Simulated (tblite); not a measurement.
**CHP: frequency calculation**

- system: CHP (methylidynephosphane), SMILES C#P
- method: GFN2-xTB harmonic vibrations, gas phase (tblite 0.8.0)

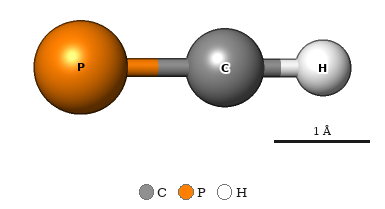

*The input geometry (ball-and-stick view, seen at a tilt).*

Bond lengths as drawn: C–H 1.06 Å and C–P 1.55 Å.

The input:
```
{"job": {"kind": "ir", "xc": "GFN2-xTB", "basis": "xTB"}, "charge": 0, "multiplicity": 1}
C     -0.151480    -0.039586    -0.006699
P      1.352923     0.319989    -0.022653
H     -1.178481    -0.285478     0.004245
```

The first line tells a small driver script what to run in tblite; the rest is the geometry in Å.

Machine: 1 CPU thread, shared host.

Launched with:
```bash
OMP_NUM_THREADS=1 python <driver script> task.json out
```

Output:
```
mode    cm-1     km/mol
  1     574.9     14.96
  2     575.0     14.93
  3    1502.4      0.43
  4    3294.7      0.04
ZPE 35.571  H(298)-E 45.175  G(298)-E -19.312 kJ/mol  S 216.29 J/(mol K)
```

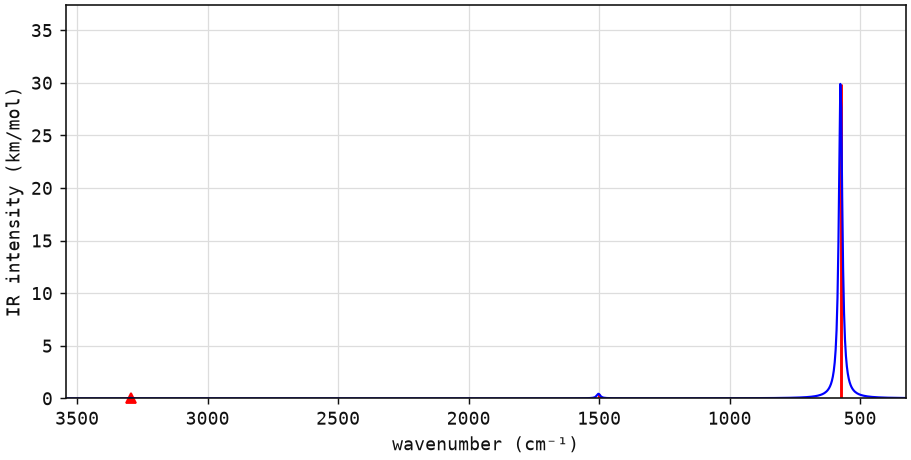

*Harmonic infrared spectrum, unscaled: sticks (degenerate modes added up, dark ones marked on the axis) with a Lorentzian envelope of 16 cm⁻¹ full width, scaled to the tallest stick.*

4 modes from 575 to 3295 cm⁻¹, none imaginary. The strongest line is at 575 cm⁻¹ (30 km/mol). All modes, in cm⁻¹ (km/mol): 575 (15.0), 575 (14.9), 1502 (0.4), 3295 (0.0).

Key numbers:

```csv
quantity,value
outcome,converged
total energy,−138.2186 eV
zero-point energy,8.5020 kcal/mol
peak memory,0.19 GiB
```

Timing: the GFN2-xTB harmonic vibrations run behind this (3 atoms in its input) took 0.12 s (wall time) on one thread of Arm Neoverse N1. The machine was shared, so the time is rough.
